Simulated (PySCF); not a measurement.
**C7H12OSi2: density, localisation and related maps**

Input

```
{"job": {"kind": "nmr", "xc": "PBE0", "basis": "pcSseg-1"}, "charge": 0, "multiplicity": 1}
C     -2.638606    -2.587963     0.612519
C     -1.821685    -1.792890    -0.058358
Si    -0.537927    -0.652547     0.724022
C     -1.053667     1.097489     0.435746
C     -1.365243     2.245753     0.240376
C     -1.746333     3.620879     0.011664
C      1.134352    -0.913396    -0.141255
C      1.447611    -1.935420    -0.926129
O      2.002718     0.088171     0.154862
Si     3.506268     0.453500    -0.329681
H     -3.372658    -3.215446     0.128583
H     -2.610641    -2.649241     1.688481
H     -1.903564    -1.771986    -1.139501
H     -0.395990    -0.893010     2.168636
H     -0.985701     4.124217    -0.584900
H     -1.849150     4.139995     0.964450
H     -2.698064     3.661645    -0.518185
H      2.420213    -2.028985    -1.383855
H      0.729660    -2.709534    -1.126634
H      3.691577     1.692745     0.409008
H      4.465847    -0.586925     0.051375
H      3.570571     0.632335    -1.782856
```

Run with:

```sh
OMP_NUM_THREADS=1 python probes_run.py task.json out
```

Geometry: GFN2-xTB.

All numbers below come from PBE0/pcSseg-1, SCF density, gas phase, non-relativistic in PySCF 2.14.0.

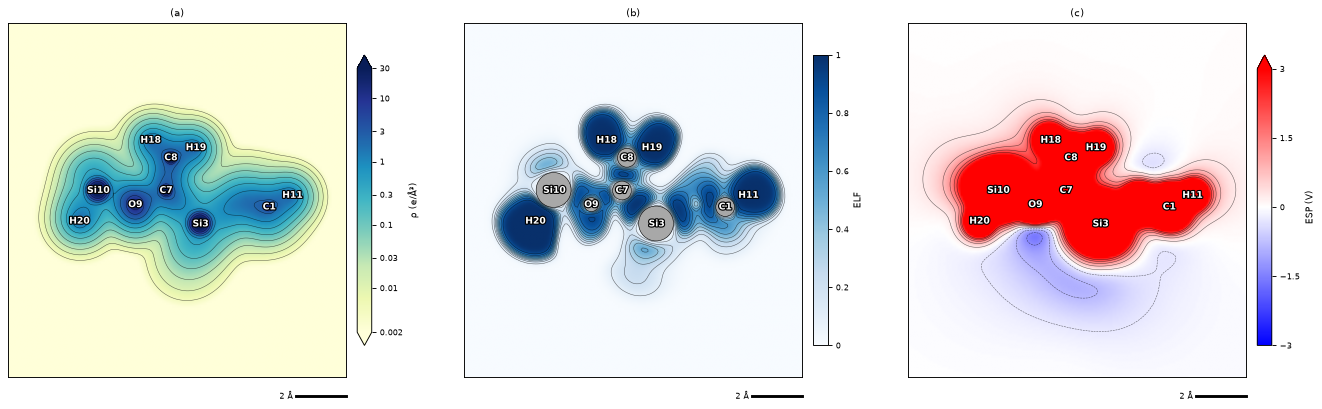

Figure 1. (a) electron density; (b) ELF; (c) electrostatic potential on the plane of atoms Si3, C7 and C8. Grey discs cover the atomic cores in the ELF map.

> Read the bonding off the picture.

- The plane passes through C, Si, O and H nuclei.
- C–O (1.36 Å): ρ at the midpoint is about 2.2 e/Å³, with its minimum of 1.9 e/Å³ about 0.5 Å from C; the ELF peaks at about 0.90 between the atoms; a polar covalent bond.
- Si–O (1.62 Å): the density is about 1.1 e/Å³ at the midpoint; the ELF peaks at about 0.85 between the atoms (a polar covalent bond).
- C–H (1.07 Å): ρ at the midpoint is about 2 e/Å³; the ELF climbs to about 1 towards the hydrogen, as it does in any bond to H; a covalent bond by its length.
- C–C (1.33 Å): ρ at the midpoint is about 2.3 e/Å³; the ELF peaks at about 0.90 between the atoms; a short, multiple covalent bond.
- C–Si (1.90 Å): ρ at the midpoint is about 0.94 e/Å³; the ELF peaks at about 1 between the atoms (a shared electron pair).
- The ELF also peaks beside O9, away from the bonds: lone-pair regions.
- In this plane, outside the dense part of the molecule, the potential is most negative (−1.6 V) near O9.

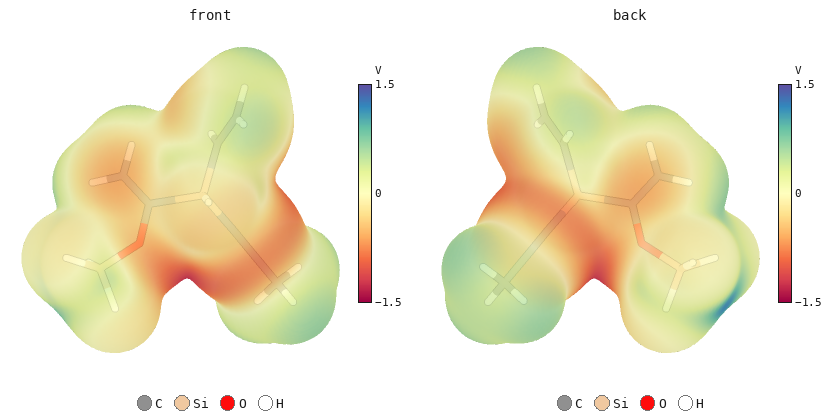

Figure 2. The molecular electrostatic potential painted on the density surface at 0.001 e/bohr³, seen from the front and from behind; red is negative and blue positive.

> Describe the electrostatic potential map.

The most negative region (about −1.2 V, or −28 kcal/mol for a unit charge) lies over C4 and O9, the most positive (about +1.1 V, or +25 kcal/mol for a unit charge) over Si10.

> How polar is the molecule by this calculation?

Its dipole moment is 1.05 D.

A run of the PBE0/pcSseg-1 NMR shielding calculation behind this (22 atoms in its input) needed 57 s on one thread of Intel Xeon 6975P-C, with a peak memory of 1.1 GiB. The host was shared, so the time is rough.
